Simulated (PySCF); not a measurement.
# C5H9FS2Si: what the fields show

```yaml
atoms:
  - { symbol: C, position_ang: [-3.0133, 0.1532, 0.1207] }
  - { symbol: C, position_ang: [-1.8334, -0.1209, 0.6450] }
  - { symbol: C, position_ang: [-0.5306, 0.2673, 0.0264] }
  - { symbol: Si, position_ang: [0.2767, -1.2648, -0.7976] }
  - { symbol: S, position_ang: [2.1319, -0.6058, -1.6598] }
  - { symbol: C, position_ang: [2.8014, 0.2783, -0.2109] }
  - { symbol: S, position_ang: [1.8477, 1.7131, 0.3511] }
  - { symbol: C, position_ang: [0.3919, 0.8697, 1.0754] }
  - { symbol: F, position_ang: [0.8189, -0.0978, 1.9511] }
  - { symbol: H, position_ang: [-3.9302, -0.1595, 0.5890] }
  - { symbol: H, position_ang: [-3.1089, 0.7012, -0.8022] }
  - { symbol: H, position_ang: [-1.7551, -0.6746, 1.5706] }
  - { symbol: H, position_ang: [-0.7028, 1.0375, -0.7316] }
  - { symbol: H, position_ang: [-0.5282, -1.6961, -1.9248] }
  - { symbol: H, position_ang: [0.5553, -2.2878, 0.2043] }
  - { symbol: H, position_ang: [2.9080, -0.4149, 0.6200] }
  - { symbol: H, position_ang: [3.7722, 0.6682, -0.5049] }
  - { symbol: H, position_ang: [-0.1102, 1.6401, 1.6724] }
```

Geometry: GFN2-xTB.

All numbers below come from PBE0/pcSseg-1, SCF density, gas phase, non-relativistic (PySCF).

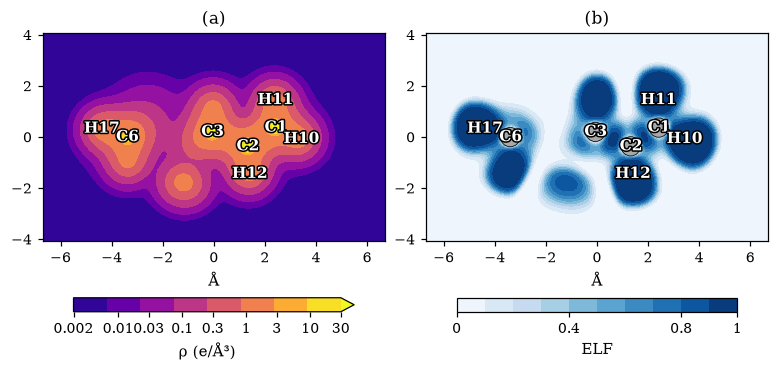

Figure 1. (a) electron density; (b) electron localisation function on the plane of atoms C3, C2 and H12. Grey discs cover the atomic cores in the ELF map.

### What do the fields say about this system?

- The section cuts through C and H sites.
- C–C (1.32 Å): the density is about 2.3 e/Å³ at the midpoint; the ELF peaks at about 0.95 between the atoms (a short, multiple covalent bond).
- C–H (1.08 Å): ρ is about 2 e/Å³ halfway; the ELF climbs to about 1 towards the hydrogen, as it does in any bond to H (a covalent bond by its length).
- C–C (1.49 Å): ρ is about 1.7 e/Å³ halfway; the ELF peaks at about 0.95 between the atoms; a covalent bond.
- The ELF also peaks beside F9, away from the bonds: lone-pair regions.

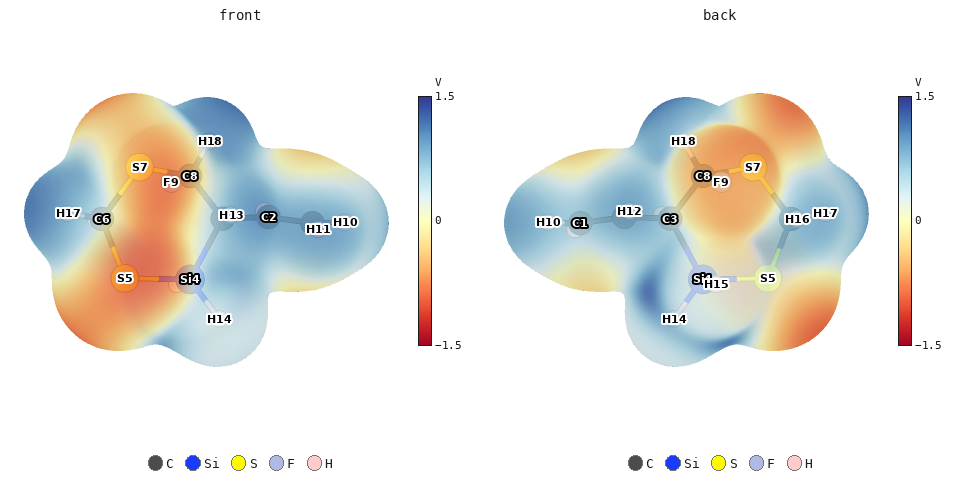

Figure 2. The electrostatic potential painted on the density surface at 0.002 e/bohr³, seen from the front and from behind; red is negative and blue positive.

### Describe the electrostatic potential map.

The most negative region (about −1.0 V) lies over S5, the most positive (about +1.2 V) over Si4, H17 and H18.

### How polar is the molecule by this calculation?

Its dipole moment is 1.65 D.

Cost: the PBE0/pcSseg-1 NMR shielding run behind this (18 atoms in its input) took 39 s (wall time) on one thread of Intel Xeon 6975P-C, with a peak memory of 1.1 GiB. The host was shared with other jobs, which can slow a run.
